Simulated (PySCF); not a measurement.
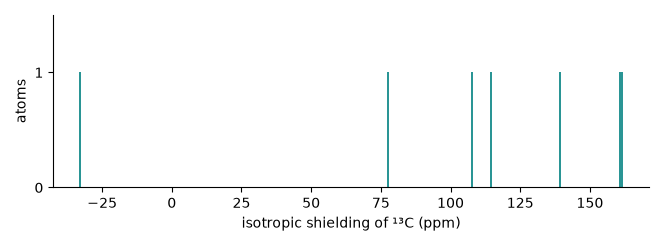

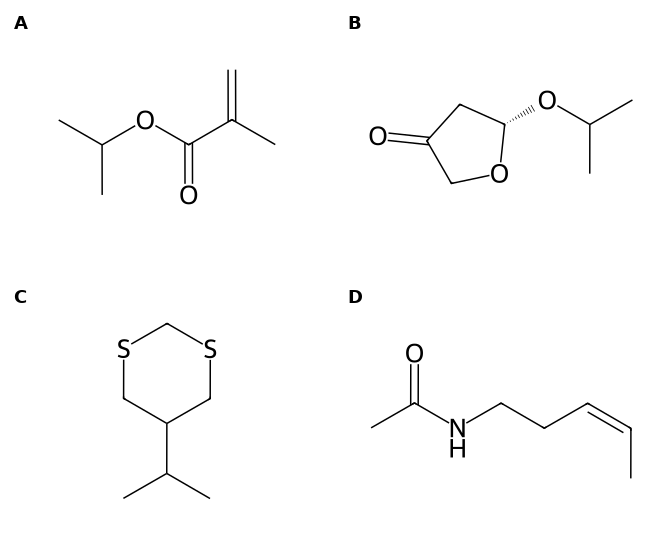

The sticks are computed shieldings of one of the molecules, for one fixed geometry (GFN2-xTB) with near-equal lines merged to their mean. Low shielding means a high chemical shift. Method: GIAO PBE0/pcSseg-1 NMR shielding, non-relativistic, gas phase (PySCF 2.14.0).

**Match the spectrum to a structure.**

B, `CC(C)O[C@H]1CC(=O)CO1`. Its 7 C atoms give lines at −32.8, 77.7, 107.6, 114.5, 139.2, 160.6, 161.4 ppm.

Time and hardware: 4 timed runs behind this (PBE0/pcSseg-1 NMR shielding; inputs of 21 to 23 atoms) took 39 to 53 s of wall time each, on one thread (processor not recorded).
